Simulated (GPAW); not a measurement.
# W chain with one B atom in line: one junction, four ways to compute it

The conductance of a W chain with one B atom in line at zero bias, for electrons of each energy, on one geometry (GPAW), by PBE and DZP basis; PBE and SZP basis; PBE and SZ basis; LDA and DZP basis. SZ, SZP and DZP are atomic-orbital bases of growing size. The atoms stand where they were built, without relaxation. Spin–orbit coupling is left out. Both spins are treated alike.

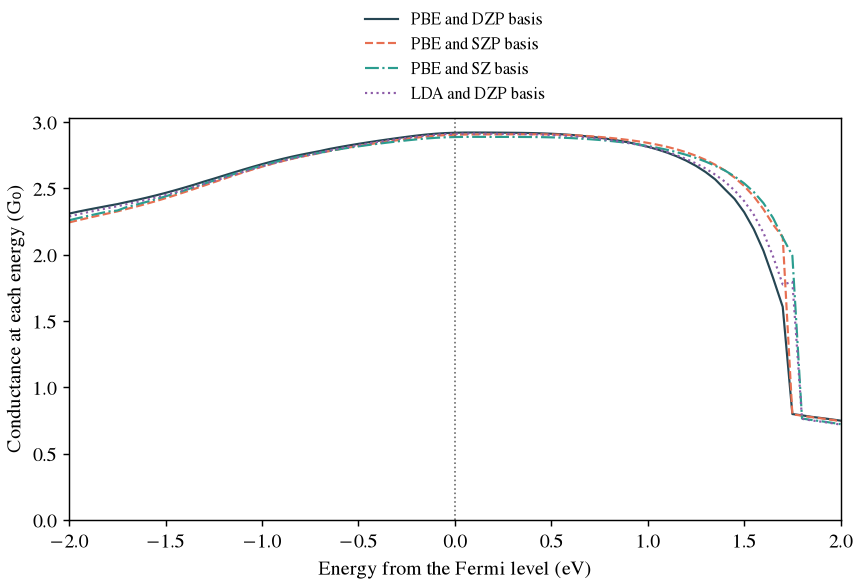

| run | conductance at the Fermi level (G₀ = 2e²/h) |
| --- | --- |
| PBE and DZP basis | 2.92 |
| PBE and SZP basis | 2.90 |
| PBE and SZ basis | 2.89 |
| LDA and DZP basis | 2.91 |

At the Fermi level the conductances lie within 2 % of each other. The largest difference from the first one anywhere in the window is 1.2 G₀.

Wall times in the study that this comes from, which may hold more runs than are used here (GPAW, transmission, BW14, 15 atoms, k-mesh 1×1×3, transverse mesh 1×1), all on 1 thread of Arm Neoverse V1, shared host:

| level | basis | wall time |
| --- | --- | --- |
| PBE, LCAO | dzp | 3.1 min |
| PBE, LCAO | szp(dzp) | 1.8 min |
| PBE, LCAO | sz(dzp) | 95 s |
| LDA, LCAO | dzp | 3.2 min |
